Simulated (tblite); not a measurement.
Geometry relaxation, with input and output: C₅H₈Ge (charge +1) (part 1 of 4)

- system: C₅H₈Ge, charge +1, multiplicity 2
- method: GFN2-xTB geometry optimisation, gas phase (tblite 0.8.0)

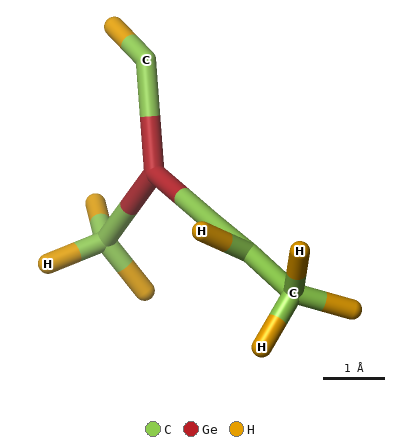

*The structure as given in the input (stick view, seen at a tilt). Sticks mark near contacts.*

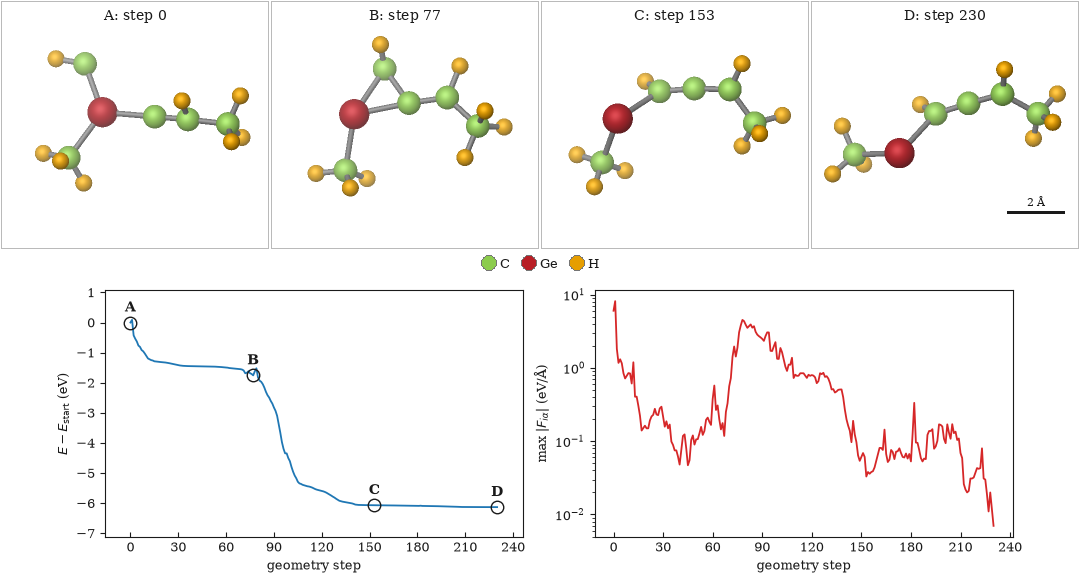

*Frames of the relaxation (ball-and-stick view, seen at a tilt) above the curves, on which the letters mark them (steps are counted from 0).*

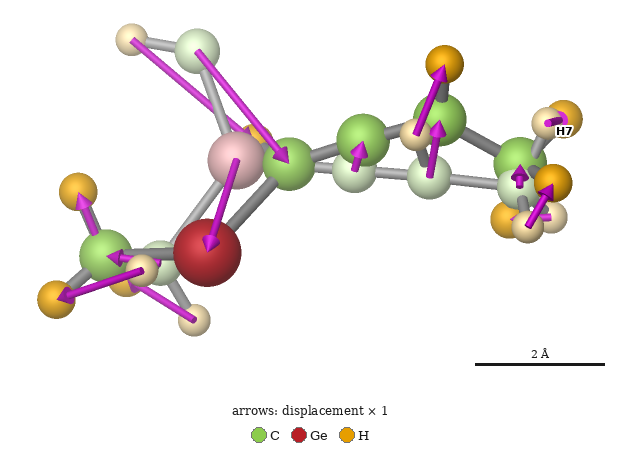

*Start (faint) and end (solid) with the displacements as pink arrows, at true length (ball-and-stick view, seen at a tilt). The two geometries are laid on each other by the best rigid fit.*

After 230 geometry steps the energy has fallen by 6.130 eV. Largest force component: 6 eV/Å at the start, 0.007 eV/Å at the end. H14 moves most after the best rigid fit: 2.50 Å. By element the largest moves are H 2.50 Å, C 2.39 Å, Ge 1.91 Å. Among the contacts that change: C3–C6 3.212 → 1.273 Å, C3–Ge4 1.889 → 3.044 Å, Ge4–C6 1.884 → 2.104 Å, C2–C3 1.195 → 1.325 Å. New bonds form: C3–C6 (3.21 → 1.27 Å). Bonds break: C3–Ge4 (1.89 → 3.04 Å). Among the angles that change: C1–C2–C3 177.8° → 124.7°, C3–C2–H13 84.3° → 118.2°, C1–C2–H13 95.5° → 117.0°. (Atoms are counted from 1 in the order of the input.)

The input that produced these results follows, with the program's output.

Input file
```
{"job": {"kind": "relax", "xc": "GFN2-xTB", "basis": "xTB"}, "charge": 1, "multiplicity": 2}
C      3.770600     0.202200    -0.343800
C      2.360400     0.302400    -0.035800
C      1.204500     0.368800     0.261300
Ge    -0.631800     0.454900     0.696600
C     -1.396800    -0.840900     2.016000
C     -1.638800     1.806700    -0.144200
H      4.095100     1.140000    -0.812600
H      3.926000    -0.606500    -1.031600
H      4.346900     0.007300     0.561100
H     -0.942600    -1.819700     1.878300
H     -1.201000    -0.493100     3.012600
H     -2.479400    -0.911300     1.853100
H      2.429000     1.256200     0.447700
H     -2.677200     1.930900     0.044900
```

The first line tells a small driver script what to run in tblite; the rest is the geometry in Å.

Launch command:
```bash
OMP_NUM_THREADS=1 python <driver script> task.json out
```

Output
```
step      E/eV     max force
  0    -434.32039    6.155
  1    -434.23143    8.834
  2    -434.74746    2.384
  3    -434.85802    1.329
  4    -434.95021    1.423
  5    -435.08507    1.245
  6    -435.13078    0.879
  7    -435.23417    0.788
  8    -435.27588    0.787
  9    -435.34932    0.877
 10    -435.43336    0.910
 11    -435.51411    0.735
 12    -435.54339    1.205
 13    -435.56876    0.555
 14    -435.58162    0.504
 15    -435.60787    0.397
 16    -435.61483    0.271
 17    -435.62176    0.167
 18    -435.62835    0.166
 19    -435.63332    0.185
 20    -435.63814    0.214
 21    -435.64274    0.202
 22    -435.64897    0.218
 23    -435.65688    0.268
 24    -435.66694    0.290
 25    -435.67833    0.322
 26    -435.68932    0.271
 27    -435.69973    0.304
 28    -435.71119    0.338
 29    -435.72373    0.392
 30    -435.73596    0.316
 31    -435.74596    0.203
 32    -435.75332    0.199
 33    -435.75868    0.174
 34    -435.76237    0.174
 35    -435.76513    0.134
 36    -435.76695    0.109
 37    -435.76869    0.108
 38    -435.76988    0.088
 39    -435.77109    0.067
 40    -435.77190    0.060
 41    -435.77281    0.077
 42    -435.77371    0.127
 43    -435.77454    0.137
 44    -435.77518    0.092
 45    -435.77572    0.054
 46    -435.77629    0.061
 47    -435.77691    0.118
 48    -435.77763    0.140
 49    -435.77859    0.114
 50    -435.77992    0.122
 51    -435.78159    0.129
 52    -435.78351    0.140
 53    -435.78578    0.171
 54    -435.78864    0.129
 55    -435.79185    0.194
 56    -435.79584    0.230
 57    -435.79944    0.235
 58    -435.80492    0.250
 59    -435.80946    0.228
 60    -435.81796    0.429
 61    -435.81995    0.653
 62    -435.83169    0.316
 63    -435.83719    0.331
 64    -435.84255    0.220
 65    -435.84755    0.186
 66    -435.85243    0.178
 67    -435.85627    0.137
 68    -435.86285    0.253
 69    -435.87000    0.347
 70    -435.88158    0.580
 71    -435.91201    0.838
 72    -436.00532    1.789
 73    -435.99030    2.980
 74    -435.93881    1.535
 75    -436.00278    2.893
 76    -436.02885    4.379
 77    -436.07546    5.698
 78    -435.94109    5.832
 79    -435.84039    6.021
 80    -436.14165    5.004
 81    -436.25015    5.542
 82    -436.28767    5.632
 83    -436.36635    5.186
 84    -436.48170    4.530
 85    -436.62408    5.036
 86    -436.73567    4.336
 87    -436.81134    3.878
 88    -436.92360    4.127
 89    -437.01251    3.344
 90    -437.14262    3.218
 91    -437.25323    3.398
 92    -437.41870    3.447
 93    -437.70185    3.773
 94    -437.97935    3.657
 95    -438.28867    2.307
 96    -438.51056    2.320
 97    -438.66389    3.188
 98    -438.66631    2.400
 99    -438.82105    1.762
100    -438.92437    1.968
101    -439.11321    2.766
102    -439.27195    2.113
103    -439.40055    1.617
104    -439.49176    1.172
105    -439.60890    1.172
106    -439.66318    1.390
107    -439.68072    1.277
108    -439.71031    1.751
109    -439.72629    1.057
110    -439.73916    1.214
111    -439.75834    1.278
112    -439.76671    1.272
113    -439.78189    1.230
114    -439.80191    1.151
115    -439.82866    1.144
116    -439.85395    1.166
117    -439.87199    1.210
118    -439.88531    1.263
119    -439.89775    1.200
120    -439.91093    1.145
121    -439.92792    0.943
122    -439.94802    0.851
123    -439.97381    0.773
124    -440.00488    0.816
125    -440.03911    1.155
126    -440.06913    0.895
127    -440.10445    1.007
128    -440.13470    0.942
129    -440.17301    0.883
130    -440.20497    0.784
131    -440.23891    0.653
132    -440.25458    0.600
133    -440.26865    0.620
134    -440.27811    0.664
135    -440.28952    0.703
136    -440.29615    0.744
137    -440.30424    0.702
138    -440.31391    0.618
139    -440.32739    0.472
140    -440.34391    0.362
141    -440.36547    0.231
142    -440.37323    0.164
143    -440.37781    0.179
144    -440.37999    0.103
145    -440.38115    0.217
146    -440.38206    0.138
147    -440.38330    0.104
148    -440.38474    0.107
149    -440.38541    0.065
150    -440.38601    0.062
151    -440.38638    0.070
152    -440.38680    0.068
153    -440.38707    0.056
154    -440.38727    0.050
155    -440.38745    0.043
156    -440.38767    0.040
157    -440.38794    0.040
158    -440.38830    0.052
159    -440.38880    0.064
160    -440.38952    0.078
161    -440.39061    0.088
162    -440.39206    0.096
163    -440.39352    0.092
164    -440.39344    0.178
165    -440.39547    0.094
166    -440.39626    0.077
167    -440.39703    0.082
168    -440.39843    0.095
169    -440.39905    0.080
170    -440.40031    0.063
171    -440.40108    0.082
172    -440.40193    0.085
173    -440.40257    0.089
174    -440.40323    0.076
175    -440.40387    0.075
176    -440.40454    0.068
177    -440.40521    0.081
178    -440.40633    0.082
179    -440.40757    0.070
180    -440.40875    0.072
181    -440.40936    0.163
182    -440.40336    0.375
183    -440.41082    0.105
184    -440.41142    0.096
185    -440.41246    0.083
186    -440.41343    0.073
187    -440.41395    0.061
188    -440.41530    0.064
189    -440.41668    0.062
190    -440.41820    0.172
191    -440.41802    0.151
192    -440.41940    0.151
193    -440.42041    0.183
194    -440.42178    0.114
195    -440.42337    0.087
196    -440.42523    0.108
197    -440.42756    0.237
198    -440.42808    0.170
199    -440.42938    0.179
200    -440.43038    0.141
201    -440.43179    0.113
202    -440.43312    0.185
203    -440.43514    0.175
204    -440.43685    0.120
205    -440.43957    0.198
206    -440.44278    0.142
207    -440.44561    0.154
208    -440.44603    0.115
209    -440.44657    0.116
210    -440.44714    0.087
211    -440.44749    0.060
212    -440.44759    0.031
213    -440.44768    0.028
214    -440.44777    0.022
215    -440.44784    0.028
216    -440.44796    0.032
217    -440.44810    0.039
218    -440.44827    0.037
219    -440.44856    0.039
220    -440.44898    0.045
221    -440.44948    0.042
222    -440.44997    0.049
223    -440.44975    0.097
224    -440.45029    0.039
225    -440.45038    0.043
226    -440.45043    0.023
227    -440.45048    0.016
228    -440.45051    0.020
229    -440.45054    0.013
230    -440.45055    0.007
```

Trajectory as extended XYZ (Å, eV, eV/Å), 58 of the 231 frames kept, from step=0 to step=230
```
14
Properties=species:S:1:pos:R:3:forces:R:3 step=0 energy=-434.32039
C     3.7706    0.2022   -0.3438    0.5080  -0.3580  -0.6100
C     2.3604    0.3024   -0.0358    5.7080  -0.4470  -1.2760
C     1.2045    0.3688    0.2613   -6.0410  -0.5080   1.0660
Ge   -0.6318    0.4549    0.6966   -2.1670   1.1720  -0.4890
C    -1.3968   -0.8409    2.0160    0.0940  -0.4370  -0.3270
C    -1.6388    1.8067   -0.1442    1.7380  -1.1280   0.3340
H     4.0951    1.1400   -0.8126    0.1530  -0.2880   0.0780
H     3.9260   -0.6065   -1.0316    0.2960  -0.4610  -0.4340
H     4.3469    0.0073    0.5611    0.0210   0.0670  -0.0380
H    -0.9426   -1.8197    1.8783   -0.0260  -0.0460   0.0020
H    -1.2010   -0.4931    3.0126    0.0700   0.1730   0.4410
H    -2.4794   -0.9113    1.8531    0.3100   0.1260  -0.0460
H     2.4290    1.2562    0.4477   -0.1440   2.0390   1.1660
H    -2.6772    1.9309    0.0449   -0.5190   0.0970   0.1340
14
Properties=species:S:1:pos:R:3:forces:R:3 step=4 energy=-434.95021
C     3.7952    0.1749   -0.3727   -0.3560  -0.0600  -0.0040
C     2.3804    0.3533   -0.0014    1.2380   0.6770   0.1530
C     1.1517    0.3153    0.2397   -1.3140  -0.5360  -0.1090
Ge   -0.7143    0.4766    0.6955    0.3350  -0.3950   0.1480
C    -1.3926   -0.8490    2.0144    0.0230  -0.1060   0.0690
C    -1.6198    1.7712   -0.1343   -0.0140  -0.0330  -0.2650
H     4.1160    1.1246   -0.8155    0.2050  -0.3280  -0.0680
H     3.9512   -0.6436   -1.0656   -0.0060  -0.0860  -0.0430
H     4.3564    0.0086    0.5540    0.0410  -0.0590  -0.2630
H    -0.9389   -1.8263    1.8730    0.0410   0.0090  -0.0600
H    -1.1985   -0.4875    3.0213    0.0310   0.0110   0.0260
H    -2.4678   -0.9077    1.8517    0.0090  -0.0320   0.0370
H     2.4091    1.3432    0.5054   -0.0940   0.5830   0.4550
H    -2.6633    1.9443    0.0382   -0.1380   0.3550  -0.0770
14
Properties=species:S:1:pos:R:3:forces:R:3 step=8 energy=-435.27588
C     3.7409    0.1694   -0.3751    0.3250   0.0720  -0.0400
C     2.3758    0.5036    0.0829    0.0190   0.3050   0.1080
C     1.1304    0.2028    0.1605    0.1690   0.0090  -0.1210
Ge   -0.6615    0.4284    0.7016   -0.4160   0.4110  -0.0920
C    -1.3958   -0.8725    2.0305    0.0570   0.1260  -0.1520
C    -1.6326    1.7072   -0.1902   -0.3740  -0.6460   0.0440
H     4.1695    1.0520   -0.8429   -0.0140   0.1830  -0.1380
H     3.9149   -0.6592   -1.0629   -0.7210  -0.0510   0.1170
H     4.3680   -0.0137    0.4968   -0.0550  -0.0690   0.1970
H    -0.9257   -1.8357    1.8626   -0.0060  -0.1050   0.0700
H    -1.1892   -0.4897    3.0299    0.0180  -0.0910  -0.0510
H    -2.4699   -0.9222    1.8663   -0.0140  -0.0810   0.0560
H     2.3994    1.4835    0.6209    0.2300  -0.1580  -0.0080
H    -2.6593    2.0441    0.0225    0.7810   0.0950   0.0080
14
Properties=species:S:1:pos:R:3:forces:R:3 step=12 energy=-435.54339
C     3.7275    0.2226   -0.3533   -0.1770  -0.4330  -0.1640
C     2.3827    0.6298    0.1281    0.9650   0.3730   0.2170
C     1.1955    0.1767    0.0836   -1.1950  -0.0590   0.1470
Ge   -0.6156    0.4400    0.6975   -0.0180  -0.2720   0.3110
C    -1.3891   -0.8793    2.0089    0.0870  -0.1400   0.0640
C    -1.7337    1.4919   -0.2821    0.1210  -0.3000  -0.3130
H     4.2041    1.0293   -0.9078   -0.0350  -0.0200   0.1000
H     3.6198   -0.6508   -0.9881    0.1100  -0.0620  -0.1660
H     4.3548   -0.0570    0.4944   -0.0100   0.1740  -0.0110
H    -0.9215   -1.8549    1.8755   -0.0010   0.0330  -0.0990
H    -1.1733   -0.5229    3.0169    0.0450   0.0580  -0.0600
H    -2.4741   -0.9633    1.8978    0.2090   0.1150  -0.1660
H     2.4800    1.5516    0.7117   -0.0420   0.2220   0.0590
H    -2.4922    2.1841    0.0204   -0.0590   0.3110   0.0810
14
Properties=species:S:1:pos:R:3:forces:R:3 step=16 energy=-435.61483
C     3.7080    0.1932   -0.3623   -0.0900   0.0830   0.0890
C     2.3898    0.6434    0.1585   -0.2220   0.0600   0.0030
C     1.1720    0.2217    0.1085    0.0430   0.0630   0.1160
Ge   -0.6358    0.4172    0.7273   -0.0150   0.2230  -0.1540
C    -1.3729   -0.8941    2.0156    0.0410  -0.0180  -0.0100
C    -1.7519    1.4462   -0.3115    0.0870  -0.0570   0.0410
H     4.1911    1.0142   -0.8942   -0.0920  -0.0610  -0.0490
H     3.6114   -0.6711   -1.0147   -0.0060   0.0280   0.0790
H     4.3491   -0.0384    0.4900   -0.0090  -0.1170  -0.0540
H    -0.9157   -1.8649    1.8620    0.0640  -0.1390   0.0200
H    -1.1632   -0.5187    3.0139    0.0400  -0.0730   0.1030
H    -2.4496   -0.9500    1.8729   -0.0370  -0.0100  -0.0390
H     2.4760    1.5859    0.7218    0.0860   0.0160  -0.0620
H    -2.4436    2.2130    0.0159    0.1100   0.0020  -0.0830
14
Properties=species:S:1:pos:R:3:forces:R:3 step=20 energy=-435.63814
C     3.6764    0.1952   -0.3512    0.0210  -0.0090  -0.0100
C     2.3748    0.6856    0.1817    0.0610   0.0000   0.0140
C     1.1658    0.2491    0.1310    0.0660   0.0080   0.0330
Ge   -0.6402    0.4312    0.7287   -0.0640  -0.1500   0.1380
C    -1.3548   -0.9092    2.0155    0.0170  -0.0110   0.0010
C    -1.7734    1.3994   -0.3376    0.1060   0.1290  -0.0320
H     4.1688    0.9913   -0.9083   -0.0690   0.0260  -0.0270
H     3.5511   -0.6700   -0.9944   -0.0690  -0.0380   0.0310
H     4.3383   -0.0596    0.4772   -0.0620  -0.0340   0.0280
H    -0.9026   -1.8894    1.8610    0.0010   0.0870  -0.0050
H    -1.1482   -0.5424    3.0224    0.0000  -0.1100  -0.0360
H    -2.4345   -0.9529    1.8592    0.0850  -0.0440   0.0340
H     2.5067    1.6266    0.7315    0.0030   0.0730  -0.0530
H    -2.3635    2.2430   -0.0132   -0.0960   0.0720  -0.1170
14
Properties=species:S:1:pos:R:3:forces:R:3 step=24 energy=-435.66694
C     3.6366    0.1897   -0.3397    0.0180  -0.0420  -0.0410
C     2.3639    0.7361    0.2151    0.1020  -0.0110   0.0160
C     1.1616    0.2858    0.1932   -0.1500   0.0720   0.0860
Ge   -0.6664    0.4198    0.7586    0.1550   0.2080  -0.1300
C    -1.3257   -0.9353    2.0208   -0.0510  -0.0580   0.0390
C    -1.7311    1.4186   -0.3607    0.1670  -0.0100   0.0620
H     4.1083    0.9686   -0.9331    0.1300   0.0180   0.0320
H     3.4859   -0.6835   -0.9605   -0.2290  -0.1120  -0.0940
H     4.3050   -0.1012    0.4680    0.0410   0.1690   0.0990
H    -0.8745   -1.9055    1.8536    0.1020  -0.1510  -0.1170
H    -1.1266   -0.6152    3.0387    0.0220   0.0600   0.1140
H    -2.3964   -0.9744    1.8516   -0.2030  -0.1320   0.0920
H     2.5400    1.7038    0.7068   -0.0760  -0.0450  -0.0760
H    -2.3158    2.2908   -0.1088   -0.0280   0.0340  -0.0810
14
Properties=species:S:1:pos:R:3:forces:R:3 step=28 energy=-435.71119
C     3.5920    0.1687   -0.3359   -0.1130   0.0100   0.0250
C     2.3608    0.7795    0.2495   -0.0570   0.0450  -0.1090
C     1.1484    0.3619    0.2980    0.1050   0.0150  -0.0430
Ge   -0.6753    0.4415    0.7945   -0.1870  -0.0130   0.2810
C    -1.3040   -0.9854    2.0353   -0.0420  -0.0220  -0.0360
C    -1.6307    1.4740   -0.3768    0.0100   0.0870  -0.0290
H     4.0577    0.9408   -0.9526    0.1310  -0.2700   0.0340
H     3.3516   -0.7149   -0.9293    0.0700   0.1600   0.1000
H     4.2670   -0.1083    0.4783    0.0000   0.0770  -0.1690
H    -0.8210   -1.9412    1.8145   -0.0650   0.1560  -0.0580
H    -1.0967   -0.7015    3.0711   -0.0210   0.0160  -0.1730
H    -2.3824   -1.0409    1.8720    0.0650  -0.1380   0.1270
H     2.5658    1.7814    0.6414   -0.0280   0.0140   0.0530
H    -2.2683    2.3423   -0.2565    0.1320  -0.1370  -0.0020
```

Run time: the GFN2-xTB geometry optimisation behind this (14 atoms in its input) took 2.2 s of wall time on one thread of Arm Neoverse N1. The host was shared with other jobs, which can slow a run.
